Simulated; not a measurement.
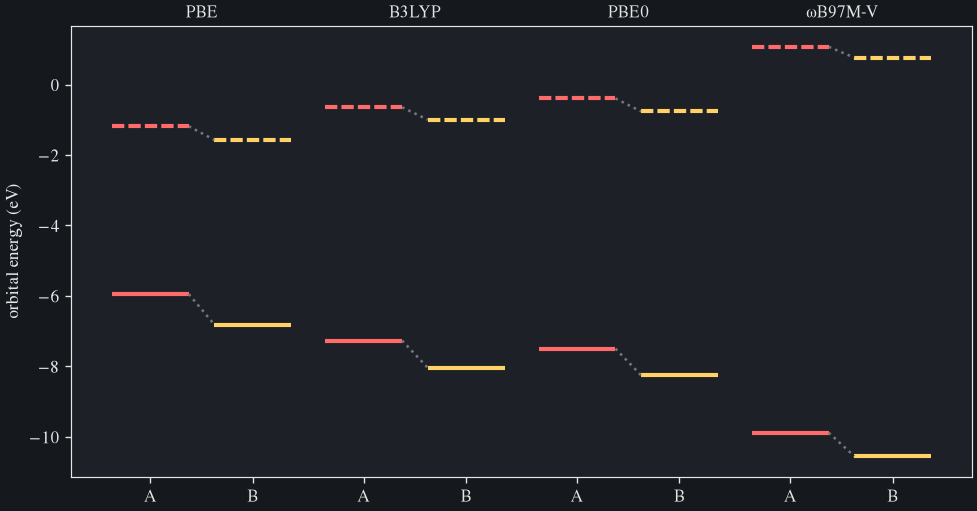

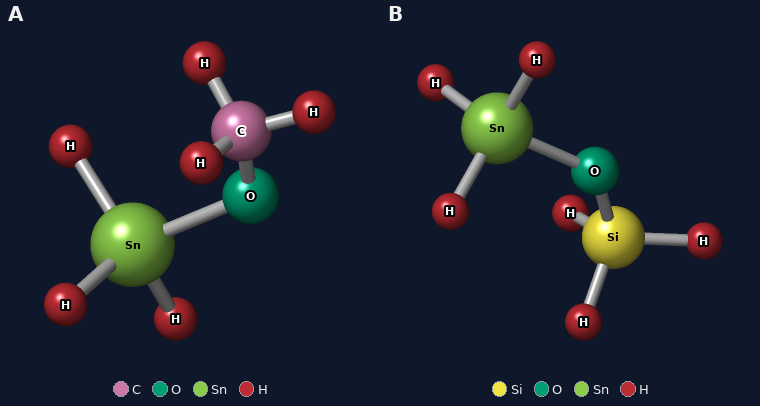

One change: A, CH₆OSn (SMILES C[O][SnH3]), becomes B, SnSiH₆O (SMILES [SiH3][O][SnH3]). CH₃ on O is replaced by SiH₃. HOMO (solid) and LUMO (dashed) computed in def2-TZVPP at PBE0-D4/def2-TZVP geometries, both minima by their frequencies, gas phase. Empty levels above zero depend strongly on the basis.

What does the change do to HOMO and LUMO?

Answer. PBE: the HOMO falls by 0.87 eV, the LUMO falls by 0.39 eV, and the separation goes from 4.76 to 5.24 eV. B3LYP: the HOMO falls by 0.77 eV, the LUMO falls by 0.35 eV, and the separation goes from 6.62 to 7.04 eV. PBE0: the HOMO falls by 0.75 eV, the LUMO falls by 0.37 eV, and the separation goes from 7.10 to 7.49 eV. ωB97M-V: the HOMO falls by 0.67 eV, the LUMO falls by 0.31 eV, and the separation goes from 10.95 to 11.32 eV.

Do the functionals agree on the effect?

Answer. They agree on the direction for both levels; the HOMO shift lies between −0.87 and −0.67 eV and the LUMO shift between −0.39 and −0.31 eV, while the separations themselves differ by up to 6.2 eV between functionals.

Known limits of this run: core potentials past krypton; spin-orbit coupling is left out, and with Sn it can shift these values.
